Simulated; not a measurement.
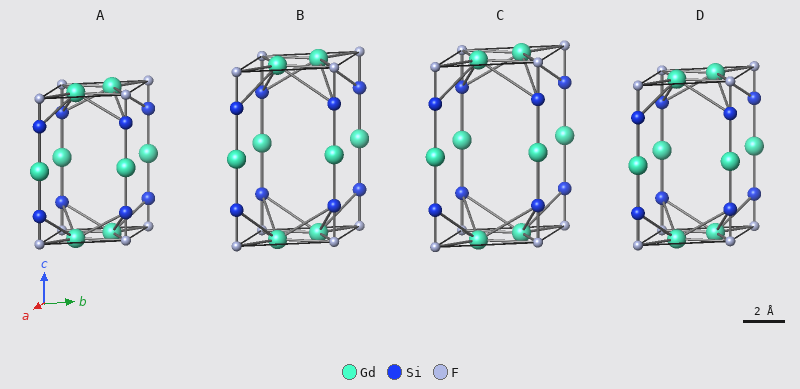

4 geometries from one relaxation of a crystal of Gd₃Si₂F (a generated structure, set up in P6/mmm) (coarse preliminary run), in shuffled order. A ball-and-stick model of the cell of the calculation, seen slightly off an axis.

Computed with DFT PBE, scalar-relativistic, plane waves, PAW. (plane-wave cutoff 420 eV; k-point mesh 6 × 6 × 4; occupations gaussian; smearing width 0.1 eV; collinear spin; cell and atoms relaxed; force threshold 0.04 eV/Å; at most 70 steps)

Put them in the order of the run, from the start to the converged end.

Answer. A, D, B, C. They are steps 0, 2, 4, 12, at +1749 meV per atom, +473 meV per atom, +165 meV per atom relative to the last. Over 10 accepted moves (12 points after the start) the energy falls by 1749 meV per atom. Largest force component: 15 eV/Å at the start, 0.026 eV/Å at the end. Pressure: 52.01 GPa at the start and 0.17 GPa at the end. At 2 points the geometry stayed and the basis and grid were re-selected for the new cell (energy shift of 98.3 meV per atom at most each time). The largest moves relative to the cell, 0.12 Å, are those of Si atoms. Gd and F stay in place. Cell: a = b 4.413 → 5.249 Å (+18.9 %), c 7.278 → 8.996 Å (+23.6 %). Volume +74.8 %. Some distances before and after: Si–Si 2.793 → 3.697 Å, Gd–Si 2.905 → 3.550 Å, Gd–Gd 2.548 → 3.030 Å, F–Gd 2.548 → 3.030 Å. The space group stays P6/mmm (No. 191).

Run time: the PBE cell relaxation behind this (6 atoms in its input) took 4.8 min on one thread of Intel Xeon 6975P-C (Granite Rapids), with a peak memory of 0.8 GiB. The command was `dft run input.yaml --threads 1 --pin off --max-ram 2560MiB --backend cpu --events-out ev --progress --plain --runs-dir out`. The host was shared, and the program was a development build.
